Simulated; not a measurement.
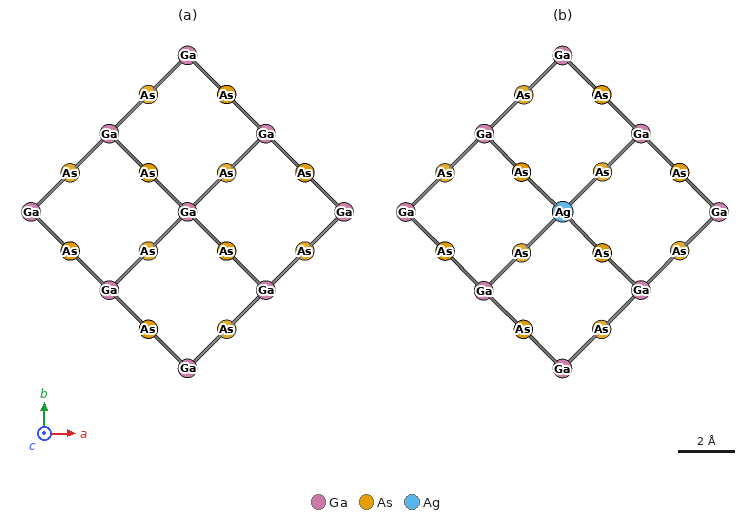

Left: perfect GaAs. Right: the same region with one point defect, after relaxing the atoms in a supercell of 64 sites. Style: ball-and-stick. Shown: the atoms within 6.0 Å of one point, in a slice 3.4 Å thick across the line of sight, along the c axis.

Computed with an electronic-structure code, DFT, HSE06, PAW, plane waves. Set-up: plane-wave cutoff 420 eV; k-point mesh 1 × 1 × 1; mesh shifted by (0.25, 0.25, 0.25); collinear spin. Fermi-Dirac smearing of 0.01 eV. The axes drawn are those of the host's conventional cell.

### Which defect is it?

A gallium atom is replaced by silver.

The charge state of the cell is 0.

### How does the lattice respond?

In the host the Ga atom has 4 As at 2.45 Å; the Ag atom ends with 4 As at 2.50 to 2.54 Å. Of the host's atoms, an arsenic atom moves furthest from its site, by 0.10 Å.

Run time: the HSE06 relaxation behind this (64 atoms in its input) took 4 min of wall time on one NVIDIA H100 GPU, with 4 threads of AMD EPYC 7R13. The machine was shared with other jobs. The program was a development build.
